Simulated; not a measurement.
# 68B₂O₃–32K₂O (mol %) glass: distribution of bond angles

A 68B₂O₃–32K₂O (mol %) glass at 2.33 g/cm³. 83 atoms were melted at 3000 K with Guillot and Sator's pair potential (2007) with the boron terms of Wang and co-workers (2018) and cooled to 300 K at 100 K/ps. After that cell and atoms were relaxed with PBE, which took the density from 2.16 to 2.33 g/cm³.

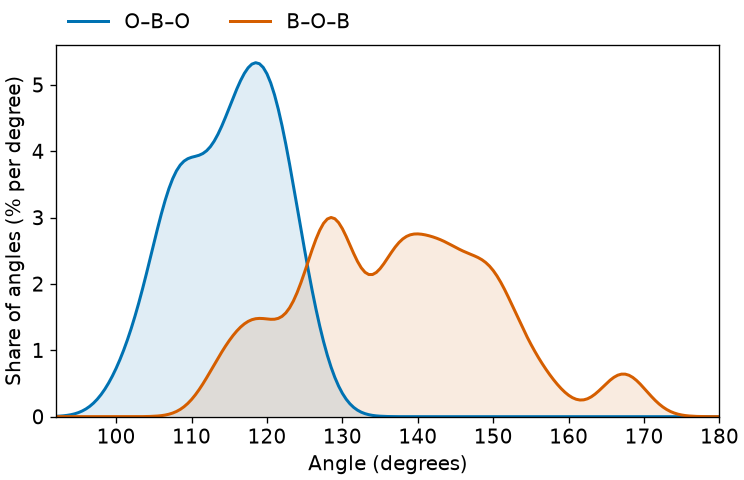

The O–B–O angles average 114.9° with a standard deviation of 6.4°; 18 of the 26 B atoms have three neighbours and 8 four, counted to 2.0 Å. The B–O–B angles average 137.3° with a standard deviation of 13.1°. The curves are smoothed by 3°.

Values given without a source come from calculations.

Run time: 7.9 min on 4 threads of Arm Neoverse V1, shared host (cell relaxation, PBE, K12B26O45, 83 atoms, k-mesh 1×1×1, cutoff 420 eV).
